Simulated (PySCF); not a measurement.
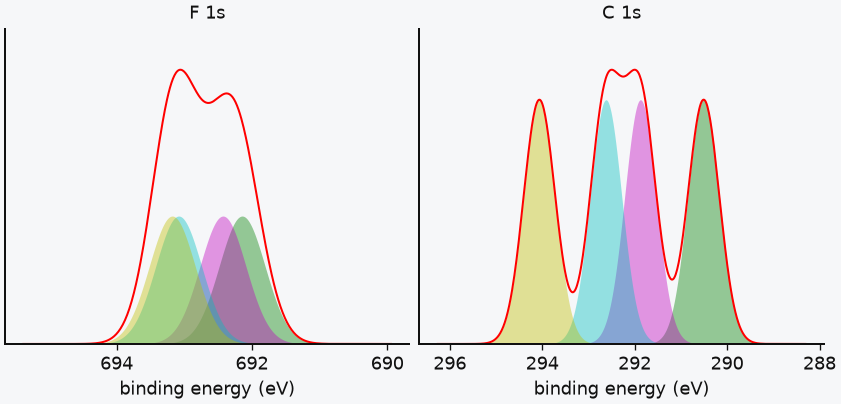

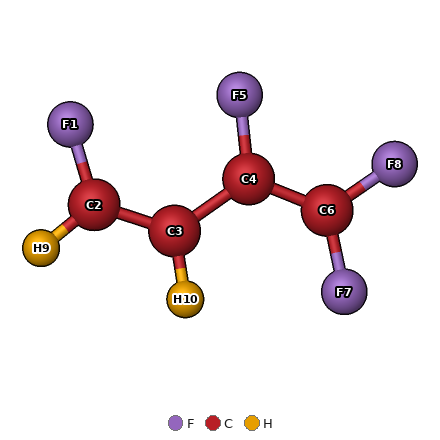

Simulated XPS of C₄H₂F₄, SMILES F/C=C\C(F)=C(F)F. Vertical core-electron binding energies by ΔSCF (PBE, pcX-2 on the ionised atom, pcseg-1 elsewhere, spin-free X2C; PySCF, at a PBE0-D3(BJ)/def2-SVP geometry (no frequency check)), gas phase, against the vacuum level. One atom of each kind was ionised; within a panel, areas follow the number of like atoms, each panel is scaled alone, Gaussians of 0.8 eV full width. Only the regions named are shown. Lines closer than the width merge in the curve.

Q: Which atoms give which peak?

A:
```tsv
level	atoms	binding energy (eV)
F 1s	F7	693.2
F 1s	F8	693.1
F 1s	F5	692.4
F 1s	F1	692.1
C 1s	C6	294.1
C 1s	C4	292.6
C 1s	C2	291.9
C 1s	C3	290.5
```

Q: How large is the chemical shift across the F 1s region?

A: 1.0 eV, from F1 at 692.1 eV to F7 at 693.2 eV.

Caveats: one conformer of a flexible molecule.

The PySCF run behind this (10 atoms in its input) needed 31 s on one thread of Arm Neoverse V1, with a peak memory of 0.6 GiB. The host was shared with other jobs, which can slow a run.
